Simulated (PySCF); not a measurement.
# C$_{4}$H$_{7}$BO$_{2}$Si (SMILES C#CB[SiH]1OCCO1): what the fields show

```xyz
15

C     3.2930    0.8099    0.7067
C     2.6453    0.0161    0.0644
B     1.8075   -0.9430   -0.7088
Si   -0.1449   -0.8805   -0.6467
O    -0.7299   -1.0946    0.8870
C    -1.7604   -0.1949    1.1551
C    -1.5710    1.0253    0.2332
O    -0.7992    0.6272   -0.8579
H     3.8637    1.4981    1.2619
H     2.3383   -1.7404   -1.3818
H    -0.9270   -1.7547   -1.5469
H    -2.7218   -0.6761    0.9453
H    -1.7210    0.0828    2.2109
H    -1.0444    1.8295    0.7589
H    -2.5324    1.4033   -0.1248
```

Geometry: GFN2-xTB.

Level of theory: PySCF, PBE0/def2-SVPD, SCF density, gas phase.

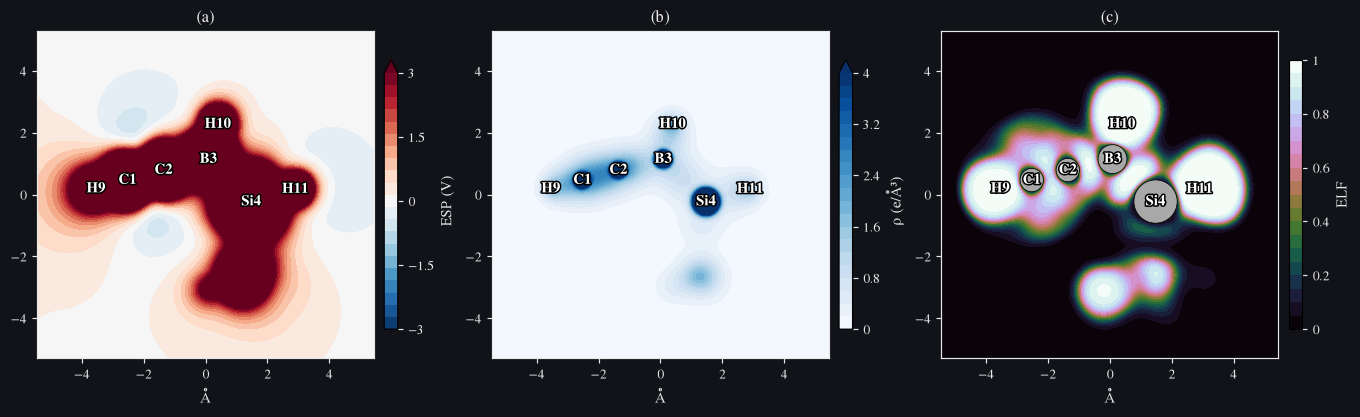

Figure 1. (a) electrostatic potential; (b) total electron density; (c) electron localisation function on the plane of atoms C2, B3 and Si4. Grey discs cover the atomic cores in the ELF map.

**What does the map show?**

The section cuts through C, B, Si and H sites.
C–C (1.21 Å): ρ at the midpoint is about 2.7 e/Å³; the ELF peaks at about 0.85 between the atoms (a short, multiple covalent bond).
C–B (1.49 Å): ρ is about 1.5 e/Å³ halfway; the ELF peaks at about 0.95 between the atoms; a covalent bond.
Si–B (1.95 Å): ρ is about 0.89 e/Å³ halfway; the ELF peaks at about 1 between the atoms; localised, covalent bonding.
C–H (1.05 Å): ρ is about 2.1 e/Å³ halfway; the ELF climbs to about 1 towards the hydrogen, as it does in any bond to H: an ordinary covalent bond to hydrogen.
B–H (1.17 Å): ρ is about 1.3 e/Å³ halfway; the ELF climbs to about 1 towards the hydrogen: an ordinary covalent bond to hydrogen.
In this plane, outside the dense part of the molecule, the potential is most negative (−0.6 V) near C1.

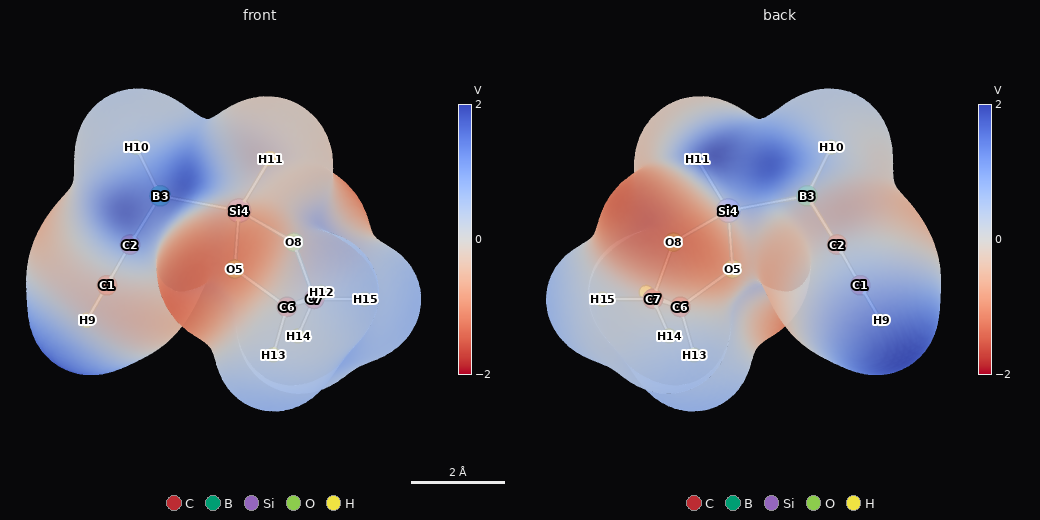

Figure 2. The molecular electrostatic potential painted on the density surface at 0.002 e/bohr³, seen from the front and from behind; red is negative and blue positive.

**Describe the electrostatic potential map.**

The most negative region (about −1.4 V, or −32 kcal/mol for a unit charge) lies over O5 and O8, the most positive (about +1.9 V, or +44 kcal/mol for a unit charge) over H9.

**What dipole moment does the calculation give?**

Its dipole moment is 1.62 D.

The TDDFT PBE0/def2-SVPD run behind this (15 atoms in its input) needed 84 s of wall time on one thread of Arm Neoverse N1, with a peak memory of 0.9 GiB. The host was shared with other jobs, which can slow a run.
